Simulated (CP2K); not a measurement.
# Bond angles in 55SiO₂–35SrO–10Al₂O₃ (mol %) glass

A 55SiO₂–35SrO–10Al₂O₃ (mol %) glass at 3.32 g/cm³. 114 atoms were melted at 4000 K with the pair potential of Pedone and co-workers (2006) and cooled to 300 K at 60 K/ps. After that cell and atoms were relaxed with PBE in CP2K.

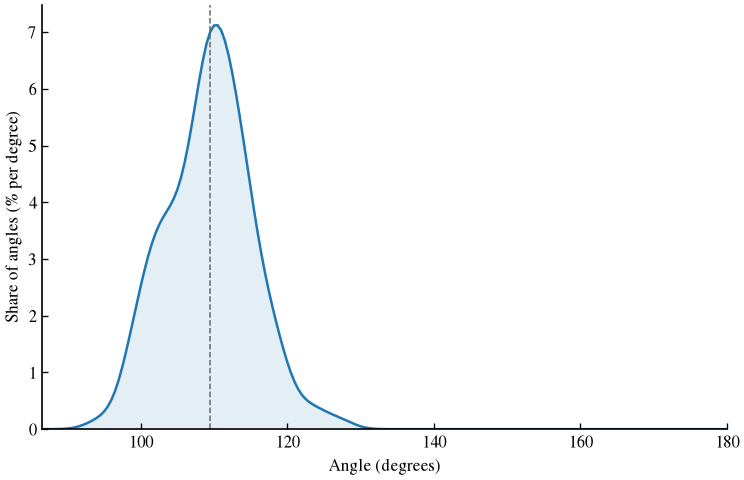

The O–Si–O angles average 109.4° with a standard deviation of 5.8°; every Si atom has four neighbours, and a regular tetrahedron has 109.5° (dashed). The curve is smoothed by 2°.

Values given without a source come from calculations.

Run time: 12 min on 8 MPI ranks of Arm Neoverse V2, shared host (CP2K, relaxation, PBE, Sr7Al4Si11O35, 114 atoms, k-mesh 1×1×1, basis DZVP-MOLOPT-SR-GTH).
